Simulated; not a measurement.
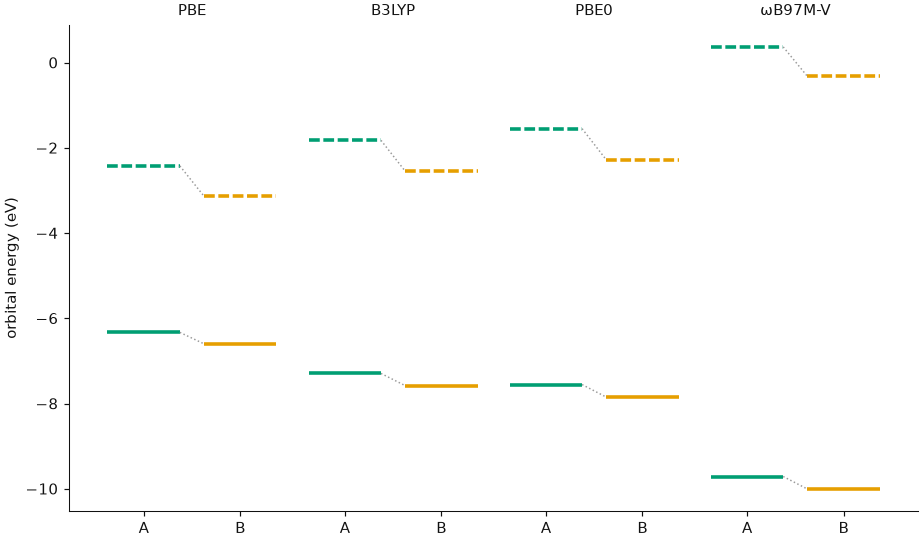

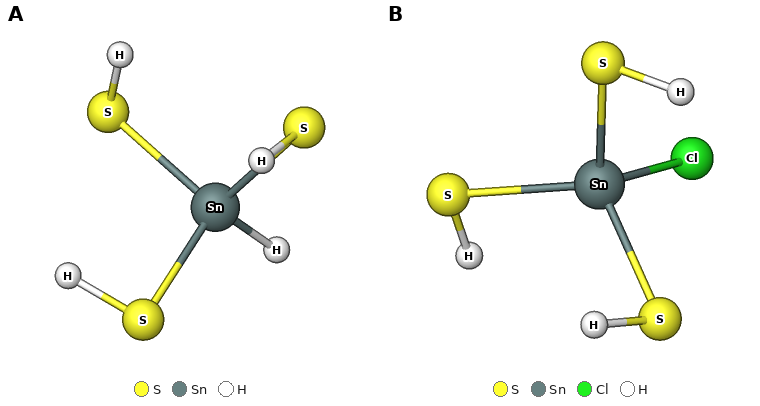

One change: A, SnH₄S₃ (SMILES [SH][SnH]([SH])[SH]), becomes B, SnH₃S₃Cl (SMILES [SH][Sn]([SH])([SH])[Cl]). H on Sn is replaced by Cl. HOMO (solid) and LUMO (dashed) computed in def2-TZVPP at PBE0-D4/def2-TZVP geometries, both minima by their frequencies, gas phase. Empty levels above zero depend strongly on the basis.

Question: What does the change do to HOMO and LUMO?

Answer: PBE: the HOMO falls by 0.27 eV, the LUMO falls by 0.71 eV, and the separation goes from 3.91 to 3.46 eV. B3LYP: the HOMO falls by 0.29 eV, the LUMO falls by 0.72 eV, and the separation goes from 5.47 to 5.03 eV. PBE0: the HOMO falls by 0.29 eV, the LUMO falls by 0.73 eV, and the separation goes from 6.01 to 5.57 eV. ωB97M-V: the HOMO falls by 0.29 eV, the LUMO falls by 0.69 eV, and the separation goes from 10.08 to 9.69 eV.

Question: Do the functionals agree on the effect?

Answer: They agree on the direction for both levels; the HOMO shift lies between −0.29 and −0.27 eV and the LUMO shift between −0.73 and −0.69 eV, while the separations themselves differ by up to 6.2 eV between functionals.

Known limits of this run: core potentials past krypton; spin-orbit coupling is left out, and with Sn it can shift these values.
